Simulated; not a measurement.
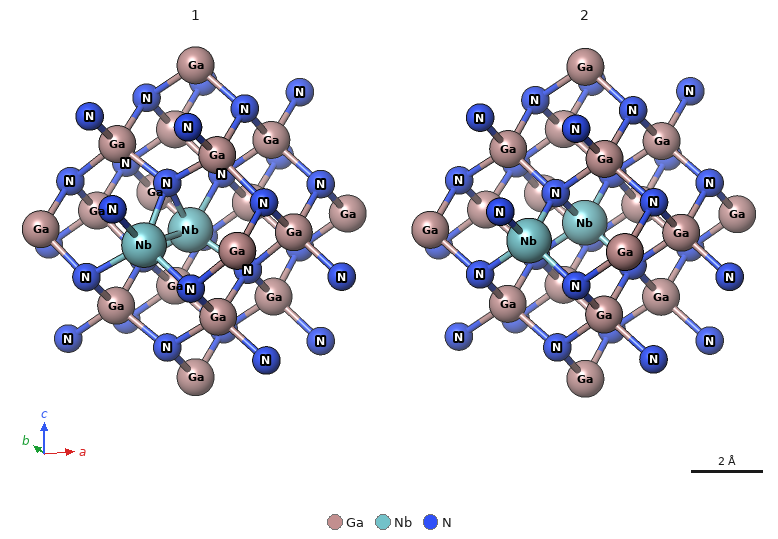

Two geometries of a defect cell of composition Ga$_{30}$Nb$_{2}$N$_{32}$, drawn at one scale. One is the start of a relaxation, the other its converged end. A ball-and-stick model of the atoms within 5.0 Å of the atom that moves most (axes of the cell of the calculation (origin shifted)), seen slightly off an axis.

Method: DFT, PBEsol, PAW, plane waves. (plane-wave cutoff 420 eV; k-point mesh 1 × 1 × 1; mesh shifted by (0.25, 0.25, 0.25); no spin polarisation; atoms relaxed in a fixed cell; force threshold 0.03 eV/Å; at most 80 steps)

### Which of the two is the end point?

Structure 1 is the relaxed one. After 6 geometry steps the energy has fallen by 3.056 eV per cell of the calculation. Largest force component: 3.3 eV/Å at the start, 0.017 eV/Å at the end. A Nb atom moves most: 0.32 Å along [−1 −1 −1]. By element the largest moves are Nb 0.32 Å, N 0.29 Å, Ga 0.15 Å. The lattice vectors keep their values. Among the contacts that change: Nb–Nb 3.134 → 2.622 Å, N–Nb 1.950 → 2.226 Å, N–Nb 1.994 → 2.231 Å, N–Nb 1.894 → 2.046 Å. Bond angles that change, for instance: Nb–N–Nb 109.1° → 79.6°, N–Nb–N 110.2° → 93.2°, N–Nb–N 108.9° → 93.2°.

The PBEsol relaxation behind this (64 atoms in its input) took 12 s of wall time on one NVIDIA GB300 GPU, with 8 threads of Arm Neoverse V2. The command was `dft run in.yaml --threads 8 --pin off --max-ram 118750MiB --runs-dir r --events-out ev --progress --plain --backend cuda --devices 0,`. The host was shared, and the program was a development build.
